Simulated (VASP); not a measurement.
## Hf under biaxial strain in the (0001) plane

How do stress and energy of Hf follow biaxial strain in the (0001) plane?

Program: VASP 6.6.1. Level of theory: r2SCAN; plane waves and PAW (Hf_sv_GW), in the first sound run; inputs show where later runs differ. Results are calculated unless marked as measured.

## 1. Set-up

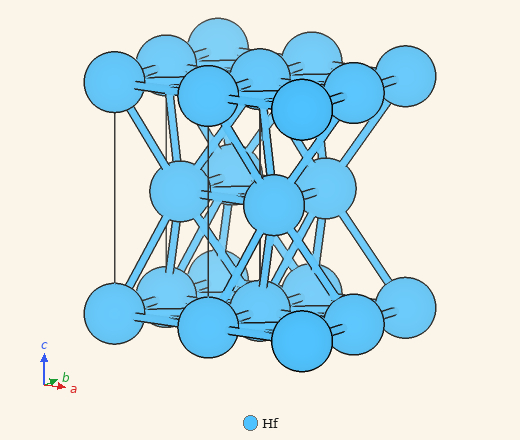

The cell as given, slightly off an axis (hafnium blue). 2×2×1 cells are drawn. Some periodic images of atoms are drawn too.

Coordinates:

```
Hf
1.0
     3.20000    0.00000    0.00000
    -1.60000    2.77128    0.00000
     0.00000    0.00000    5.06240
Hf
2
Direct
  0.00000 0.00000 0.00000
  0.33333 0.66667 0.50000
```

## 2. Relax the crystal, r2SCAN

The series starts from the cell that this level prefers, so that zero strain is near zero stress.

This step took 2 runs in a row; the last is shown.

Level: r2SCAN; plane waves and PAW (Hf_sv_GW).

INCAR reads:

```
SYSTEM = Hf
PREC = Accurate
ENCUT = 470
EDIFF = 1E-07
NELM = 120
ISMEAR = 1
SIGMA = 0.15
LREAL = .FALSE.
ALGO = Normal
METAGGA = R2SCAN
LASPH = .TRUE.
NBANDS = 18
LORBIT = 11
LWAVE = .FALSE.
LCHARG = .FALSE.
KPAR = 8
IBRION = 2
NSW = 40
ISIF = 3
EDIFFG = -0.005
POTIM = 0.4
```

POSCAR reads:

```
Hf
1.0
    3.1859367787      0.0000000000      0.0000000000
   -1.5929683894      2.7591021852      0.0000000000
    0.0000000000      0.0000000000      5.0263932259
Hf
2
Direct
    0.0000000000      0.0000000000      0.0000000000
    0.3333333333      0.6666666667      0.5000000000
```

KPOINTS reads:

```
Automatic mesh
0
Gamma
21 21 12
0 0 0
```

The projector-augmented-wave data sets are Hf_sv_GW (PBE family, release 64).

Launch:

```bash
> mpirun -np 8 vasp_std
```

The program printed:

```text
[banner, memory and clock lines left out]
running    8 mpi-ranks, on    1 nodes
[...]
|                                                                             |
|           W    W    AA    RRRRR   N    N  II  N    N   GGGG   !!!           |
|           W    W   A  A   R    R  NN   N  II  NN   N  G    G  !!!           |
|           W    W  A    A  R    R  N N  N  II  N N  N  G       !!!           |
|           W WW W  AAAAAA  RRRRR   N  N N  II  N  N N  G  GGG   !            |
|           WW  WW  A    A  R   R   N   NN  II  N   NN  G    G                |
|           W    W  A    A  R    R  N    N  II  N    N   GGGG   !!!           |
|                                                                             |
|     For optimal performance we recommend to set                             |
|       NCORE = 2 up to number-of-cores-per-socket                            |
|     NCORE specifies how many cores store one orbital (NPAR=cpu/NCORE).      |
|     This setting can greatly improve the performance of VASP for DFT.       |
[...]
|     You enforced a specific xc type in the INCAR file but a different       |
|     [... a line on the potential file left out ...]
|     I HOPE YOU KNOW WHAT YOU ARE DOING!                                     |
|                                                                             |

 LDA part: xc-table for (None), standard interpolation
 POSCAR, INCAR and KPOINTS ok, starting setup
[...]
entering main loop
       N       E                     dE             d eps       ncg     rms          rms(c)
DAV:   1     0.119351919812E+03    0.11935E+03   -0.14063E+04 12152   0.124E+03
DAV:   2    -0.942786349697E+02   -0.21363E+03   -0.21090E+03 16212   0.343E+02
DAV:   3    -0.103400525872E+03   -0.91219E+01   -0.90712E+01 14752   0.713E+01
DAV:   4    -0.103465594733E+03   -0.65069E-01   -0.64917E-01 16446   0.605E+00
[...]
DAV:  13    -0.958070413212E+02    0.14207E-05   -0.49246E-07 13916   0.714E-03    0.110E-01
DAV:  14    -0.958070417692E+02   -0.44807E-06   -0.60429E-07 13236   0.767E-03    0.830E-03
DAV:  15    -0.958070417435E+02    0.25753E-07   -0.22767E-08  7626   0.140E-03
   1 F= -.95807042E+02 E0= -.95807347E+02  d E =-.958070E+02
[...]
reached required accuracy - stopping structural energy minimisation
```

Elapsed: 74 s, on 8 MPI ranks of AMD EPYC 9R45, shared host; peak memory 2.5 GiB; 7.8 min of CPU time.

The logs omit lines about the potential files and the build; timing stands in the text.

From OUTCAR (step 2):

```text
  Total        0.0019555      0.0019555     -0.0007512     -0.0000000      0.0000000     -0.0000000
  in kB        0.0709116      0.0709116     -0.0272416     -0.0000000      0.0000000     -0.0000000
  external PRESSURE =       0.0381939 kB  Pullay stress =       0.0000000 kB

 POSITION                                       TOTAL-FORCE (eV/Angst)
 -----------------------------------------------------------------------------------
      0.00000      0.00000      0.00000         0.000000      0.000000      0.000000
     -0.00000      1.83940      2.51320        -0.000000     -0.000000      0.000000
 -----------------------------------------------------------------------------------
    total drift:                                0.000000     -0.000000     -0.000000

  FREE ENERGIE OF THE ION-ELECTRON SYSTEM (eV)
  ---------------------------------------------------
  free  energy   TOTEN  =       -95.8070417435 eV

  energy  without entropy=      -95.8079587921  energy(sigma->0) =      -95.80734743

 reached required accuracy - stopping structural energy minimisation

[... 3 further parts left out ...]
[key lines of the parts left out:]
E-fermi :   8.8522
```

Numbers from this step:

| Quantity | Value |
| --- | --- |
| energy(sigma→0) of the program | -95.8073 eV |
| stress, compression positive | xx, yy, zz 0.01, 0.01, 0.00 GPa |
| volume | 44.184 Å³ |
| ionic steps | 1 |

## 3. Strain along the normal, r2SCAN

One member in full: the plane is strained by 1 %, and the strain along the normal is moved by secant steps until the normal stress is under 0.012 GPa or five steps are spent; the atoms relax at each step.

This step took 3 runs, each at a new trial strain with the atoms of the one before; the last is shown.

Level: r2SCAN; plane waves and PAW (Hf_sv_GW).

INCAR: that of step 2 with these lines changed.

```diff
@@ -15,7 +15,7 @@
 LCHARG = .FALSE.
-KPAR = 8
-IBRION = 2
-NSW = 40
-ISIF = 3
-EDIFFG = -0.005
-POTIM = 0.4
+KPAR = 2
+IBRION = 1
+NSW = 25
+ISIF = 2
+EDIFFG = -0.004
+POTIM = 0.3
```

POSCAR reads:

```
Hf
1.0
    3.2177961460      0.0000000000      0.0000000000
   -1.6088980730      2.7866932070      0.0000000000
    0.0000000000      0.0000000000      4.9939331680
Hf
2
Direct
    0.0000000000      0.0000000000      0.0000000000
    0.3333333333      0.6666666667      0.5000000000
```

KPOINTS is that of step 2.

Launch:

```bash
> mpirun -np 2 vasp_std
```

The program printed:

```text
[banner, memory and clock lines left out]
running    2 mpi-ranks, on    1 nodes
[...]
[... a notice as in an earlier step ...]

 LDA part: xc-table for (None), standard interpolation
 POSCAR, INCAR and KPOINTS ok, starting setup
[...]
entering main loop
       N       E                     dE             d eps       ncg     rms          rms(c)
DAV:   1     0.120452165584E+03    0.12045E+03   -0.14114E+04 12176   0.124E+03
DAV:   2    -0.941271549779E+02   -0.21458E+03   -0.21179E+03 16208   0.342E+02
DAV:   3    -0.103441850710E+03   -0.93147E+01   -0.92603E+01 14984   0.719E+01
DAV:   4    -0.103507695911E+03   -0.65845E-01   -0.65653E-01 16234   0.608E+00
[...]
DAV:  13    -0.958039742050E+02    0.18267E-05   -0.54837E-07 14114   0.751E-03    0.131E-01
DAV:  14    -0.958039739344E+02    0.27059E-06   -0.57659E-07 13306   0.750E-03    0.996E-03
DAV:  15    -0.958039738544E+02    0.80060E-07   -0.21075E-08  7584   0.134E-03
   1 F= -.95803974E+02 E0= -.95804097E+02  d E =-.958040E+02
 BRION: g(F)=  0.669E-47 g(S)=  0.000E+00
 reached required accuracy - stopping structural energy minimisation
```

The job ended after 3.3 min (2 MPI ranks; peak memory 0.61 GiB; 6.5 min of CPU time).

OUTCAR, selected parts (step 3):

```text
  Total       -0.6221563     -0.6221563      0.0000512      0.0000000      0.0000000      0.0000000
  in kB      -22.2597186    -22.2597186      0.0018336      0.0000000      0.0000000      0.0000000
  external PRESSURE =     -14.8392012 kB  Pullay stress =       0.0000000 kB

 POSITION                                       TOTAL-FORCE (eV/Angst)
 -----------------------------------------------------------------------------------
      0.00000      0.00000      0.00000         0.000000      0.000000      0.000000
     -0.00000      1.85780      2.49697        -0.000000      0.000000      0.000000
 -----------------------------------------------------------------------------------
    total drift:                                0.000000     -0.000000     -0.000000

  FREE ENERGIE OF THE ION-ELECTRON SYSTEM (eV)
  ---------------------------------------------------
  free  energy   TOTEN  =       -95.8039738544 eV

  energy  without entropy=      -95.8043419041  energy(sigma->0) =      -95.80409654

[... 2 parts as in an earlier step ...]

[... 2 further parts left out ...]
[key lines of the parts left out:]
E-fermi :   8.7134
```

Numbers from this step:

```
energy(sigma→0) of the program : -95.8041 eV
stress, compression positive   : xx, yy, zz -2.23, -2.23, 0.00 GPa
ionic steps                    : 1
```

## 4. The whole series

The other members went through these steps as far as the tables show, with the same cutoff and, step by step, the same mesh; 23 runs are not shown. The session took 3.5 core hours (wall time by ranks) on a shared machine.

| in-plane strain (%) | strain along the normal (%) | in-plane stress, tension positive (GPa) | energy above the unstrained row (meV/atom) |
| --- | --- | --- | --- |
| -2.000 | 1.344 | -4.886 | 16.291 |
| -1.500 | 0.997 | -3.623 | 9.689 |
| -1.000 | 0.656 | ? | ? |
| -0.500 | 0.328 | -1.180 | 1.586 |
| 0 | 0.000 | -0.007 | 0.000 |
| 0.500 | -0.327 | 1.127 | 0.034 |
| 1.000 | -0.646 | 2.226 | 1.625 |
| 1.500 | -0.976 | 3.277 | 4.752 |
| 2.000 | -1.313 | 4.281 | 9.295 |

## 5. Stress from the known rows

Fitting a parabola to the 8 known rows (e: strain in %) gives stress = − 0.07423 e² + 2.296 e − 0.005187 in GPa; the residuals are 0.0070 GPa r.m.s.

For the withheld row, e = -1, the fit gives -2.375 GPa.

## 6. Prediction against calculation

The calculation gives -2.388 GPa, so the prediction is 0.013 GPa too high, within twice the residual of the fit.

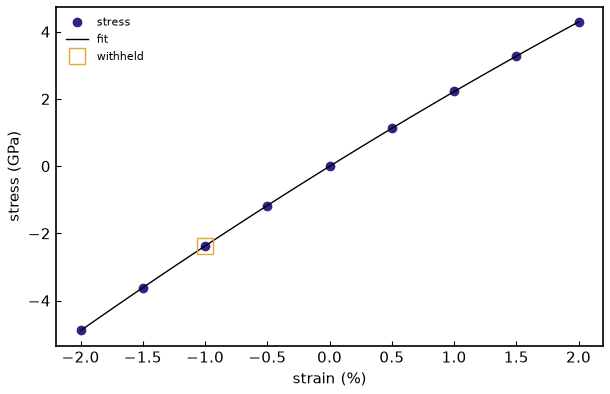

The rows, the fit and the withheld row.

Slopes at zero strain, from cubics through all rows: strain ratio -0.649, stress over strain 231 GPa. For (0001) the ratio is −2C₁₃/C₃₃.

## 7. What came out

* error of the predicted stress: 0.013 GPa
* ratio of normal to in-plane strain: -0.649
* biaxial modulus: 231 GPa

What this shows: As a check, the curvature of the energy gives 233 GPa for the same modulus (energy per volume = M × strain²), 1 % from the slope of the stress. The energy also has a linear term worth 0.55 GPa that the stress column lacks, a mark of the finite basis or of the smearing. These are static values: temperature and zero-point motion are left out. In a metal the slopes also depend on mesh and smearing, which were held through the series.

[Lines on the potential files, build, host, timing and source positions are cut from VASP's logs without a mark.]

[Logs are printed without paths, hosts, clocks, repeated set-up lines and the standing remarks that a program may print on its own settings, such as how far it seeks lower states.]

[Hosts, paths, dates, database ids (printed as entryN), source tags and the programs' standing remarks are cut or masked in the printed files.]

[In band tables of VASP the shares of atoms and orbitals are scaled to a sum of 1 inside the atoms' spheres.]
